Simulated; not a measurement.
# Calculations on GaH2BrCl2

**1. Relaxation**

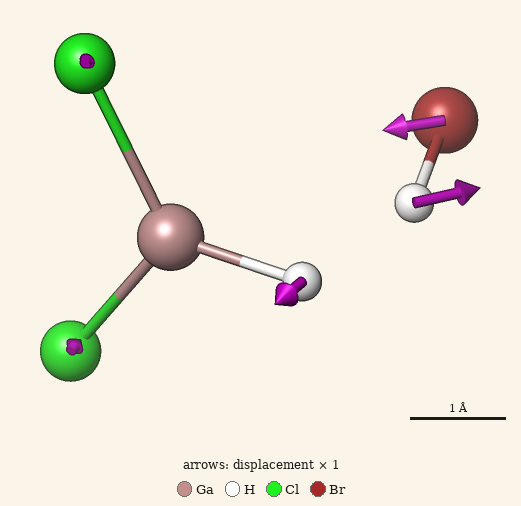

This is a relaxation of GaH2BrCl2. The starting structure is drawn; purple arrows show the displacements, at their true length. The two geometries are superimposed by the best rigid fit.

Style: ball-and-stick. Shown at a tilt.

The run was meant to prepare an end point of a later path (reaction) calculation, from a guessed geometry; whether the relaxed structure still is that end point isn't judged here.

The calculation used RKS PBE/def2-SVP. Set-up: no spin polarisation; force threshold 0.03 eV/Å; at most 50 steps.

**What happened in the run?**

Over 10 accepted moves (12 points after the start) the energy falls by 21.3 kJ/mol. The largest force component goes from 1.2 to 0.00072 eV/Å. The line search rejected the trial steps at points 8, 11 of the run, counted from 0. The atom that moves furthest after the best rigid fit is an H atom (0.77 Å). By element the largest moves are H 0.77 Å, Br 0.68 Å, Cl 0.21 Å, Ga 0.07 Å. Near-neighbour distances that change, for instance: Br–Ga 3.617 → 2.950 Å, Br–H 1.508 → 1.439 Å, Cl–Ga 2.148 → 2.168 Å, Ga–H 1.570 → 1.564 Å. Among the angles between lasting bonds that change: Cl–Ga–Cl 118.6° → 114.7°.

**2. Relaxation**

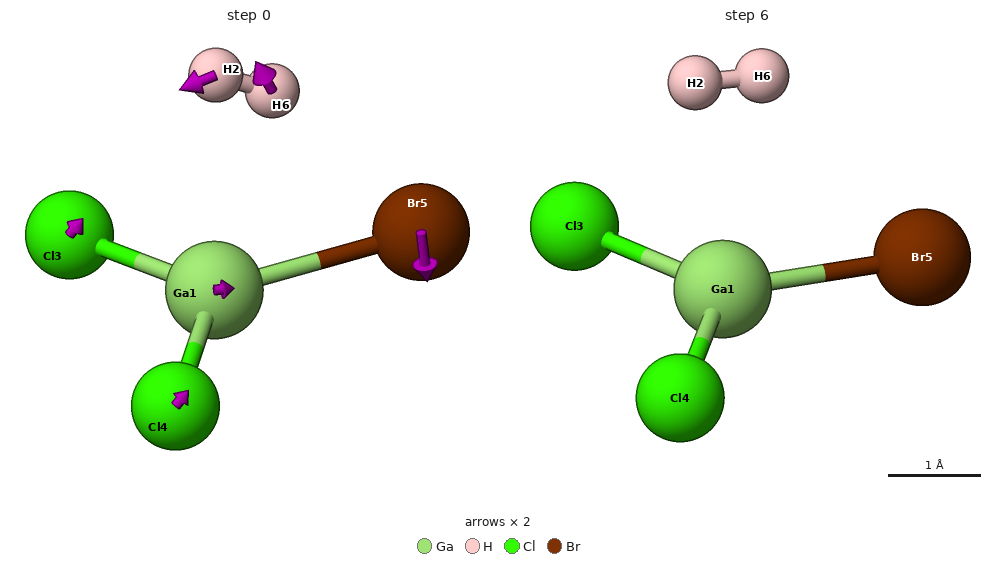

The structure of GaH2BrCl2 before (left) and after (right) a relaxation, at one scale. The purple arrows give the displacements, magnified 2 times.

Style: ball-and-stick. Shown from a free direction.

The run was meant to prepare an end point of a later path (reaction) calculation, from a guessed geometry; whether the relaxed structure still is that end point isn't judged here.

The calculation used RKS PBE/def2-SVP. (no spin polarisation; force threshold 0.03 eV/Å; at most 50 steps)

Summarise the run.

Answer. After 6 geometry steps the energy has fallen by 13.6 kJ/mol. The largest force component goes from 1.9 to 0.0094 eV/Å. The atom that moves furthest after the best rigid fit is Br5 (0.33 Å). Largest moves by element: Br 0.33 Å, H 0.22 Å, Cl 0.13 Å, Ga 0.12 Å. Among the contacts that change: Ga1–Br5 2.384 → 2.285 Å, H2–H6 0.725 → 0.771 Å, Ga1–Cl3 2.142 → 2.146 Å.

Limits of the set-up: the start holds two separate molecules, 2.5 Å apart at their closest, whose relative position is a soft coordinate and is computed without a dispersion correction.

**3. Path**

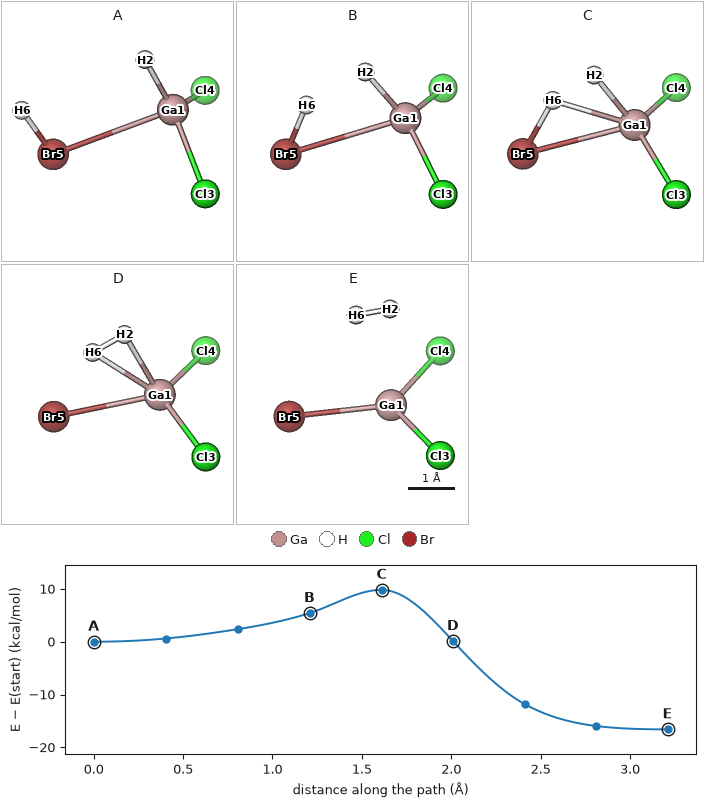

A nudged-elastic-band calculation for GaH2BrCl2. Images are numbered from 0 (start) to 8 (end). Frames A to E are images 0, 3, 4, 5, 8. A ball-and-stick model, seen from a free direction.

Method: RKS PBE/def2-SVP.

The input:
```yaml
crystal:
  periodic: [false, false, false]
  atoms:
    - { symbol: Ga, position_ang: [0.004069, 0.223313, 0.011446] }
    - { symbol: H, position_ang: [0.001324, 0.801236, 1.464654] }
    - { symbol: Cl, position_ang: [1.823319, 0.118538, -1.162814] }
    - { symbol: Cl, position_ang: [-1.82564, 0.032037, -1.135321] }
    - { symbol: Br, position_ang: [0.076661, -2.558291, 0.992541] }
    - { symbol: H, position_ang: [0.076467, -2.160533, 2.375495] }
basis:
  gaussian: { orbitals: def2-SVP }
hamiltonian:
  xc: pbe
neb:
  order_check: false
  images: 7
  f_tol: 0.03
  max_iterations: 60
  final_atoms:
    - { symbol: Ga, position_ang: [0.0260073, -0.81488992, -0.40903634] }
    - { symbol: H, position_ang: [0.00966041, 0.31238013, 2.08889819] }
    - { symbol: Cl, position_ang: [1.84542186, 0.24168659, -0.83211541] }
    - { symbol: Cl, position_ang: [-1.8451241, 0.16014286, -0.8014158] }
    - { symbol: Br, position_ang: [0.08012792, -3.00365138, 0.24396125] }
    - { symbol: H, position_ang: [0.0401066, -0.43936827, 2.25570911] }
  initial_path:
    images:
      - { positions_ang: [[0.004069, 0.223313, 0.011446], [0.001324, 0.801236, 1.464654], [1.823319, 0.118538, -1.162814], [-1.82564, 0.032037, -1.135321], [0.076661, -2.558291, 0.992541], [0.076467, -2.160533, 2.375495]] }
      - { positions_ang: [[0.00222092, 0.16943523, 0.01140912], [0.00154909, 0.59382265, 1.5812277], [1.85079429, 0.09788436, -1.15060337], [-1.85581479, 0.02951182, -1.12724666], [0.0879987, -2.56526634, 0.94936822], [0.0694518, -1.86908772, 2.28184599]] }
      - { positions_ang: [[0.00037283, 0.11555746, 0.01137224], [0.00177418, 0.3864093, 1.6978014], [1.87826958, 0.07723072, -1.13839274], [-1.88598958, 0.02698664, -1.11917231], [0.09933639, -2.57224169, 0.90619544], [0.06243659, -1.57764245, 2.18819697]] }
      - { positions_ang: [[-0.00147525, 0.0616797, 0.01133536], [0.00199928, 0.17899595, 1.8143751], [1.90574488, 0.05657709, -1.12618211], [-1.91616438, 0.02446146, -1.11109797], [0.11067409, -2.57921703, 0.86302265], [0.05542139, -1.28619717, 2.09454796]] }
      - { positions_ang: [[-0.00332334, 0.00780193, 0.01129848], [0.00222437, -0.0284174, 1.9309488], [1.93322017, 0.03592345, -1.11397148], [-1.94633917, 0.02193629, -1.10302362], [0.12201178, -2.58619237, 0.81984987], [0.04840618, -0.99475189, 2.00089895]] }
      - { positions_ang: [[0.00400932, -0.19787104, -0.09378523], [0.00408338, 0.05678198, 1.97043615], [1.91127059, 0.08736423, -1.04350746], [-1.9210354, 0.05648793, -1.02762167], [0.11154082, -2.69055712, 0.67587772], [0.04633129, -0.85590599, 2.06460149]] }
      - { positions_ang: [[0.01134198, -0.403544, -0.19886893], [0.00594239, 0.14198137, 2.0099235], [1.88932102, 0.13880502, -0.97304344], [-1.89573163, 0.09103957, -0.95221971], [0.10106985, -2.79492188, 0.53190556], [0.04425639, -0.71706008, 2.12830403]] }
      - { positions_ang: [[0.01867464, -0.60921696, -0.30395264], [0.0078014, 0.22718075, 2.04941084], [1.86737144, 0.1902458, -0.90257942], [-1.87042787, 0.12559122, -0.87681776], [0.09059889, -2.89928663, 0.3879334], [0.04218149, -0.57821418, 2.19200657]] }
      - { positions_ang: [[0.0260073, -0.81488992, -0.40903634], [0.00966041, 0.31238013, 2.08889819], [1.84542186, 0.24168659, -0.83211541], [-1.8451241, 0.16014286, -0.8014158], [0.08012792, -3.00365138, 0.24396125], [0.0401066, -0.43936827, 2.25570911]] }
```

Run as
```bash
dft run input.yaml --threads 4 --pin off --max-ram 5120MiB --backend cpu --events-out ev --progress --plain --runs-dir out
```

### Describe the mechanism and the energy profile.

Breaking: Br5–H6 (1.44 → 1.67 at the top → 3.26 Å), Ga1–H2 (1.56 → 1.69 at the top → 2.74 Å). Forming: H2–H6 (3.10 → 1.17 at the top → 0.77 Å). The energy climbs by 9.8 kcal/mol to image 4 and then falls by 26.4 kcal/mol, so the end point sits at −16.6 kcal/mol. The band is converged. At the top, the vibrational analysis gives one imaginary mode (690i cm⁻¹), as a transition state must have.

Wall time of the runs: PBE/def2-SVP relaxation (2 runs, 6 atoms), 4.4 to 7.2 s each; PBE/def2-SVP vibrational analysis, 13 s; PBE/def2-SVP path search (6 atoms), 28 s. They ran on 4 threads of Intel Xeon 6975P-C (Granite Rapids). Each time covers all that its run computed. The hosts were shared, and the program was a development build.
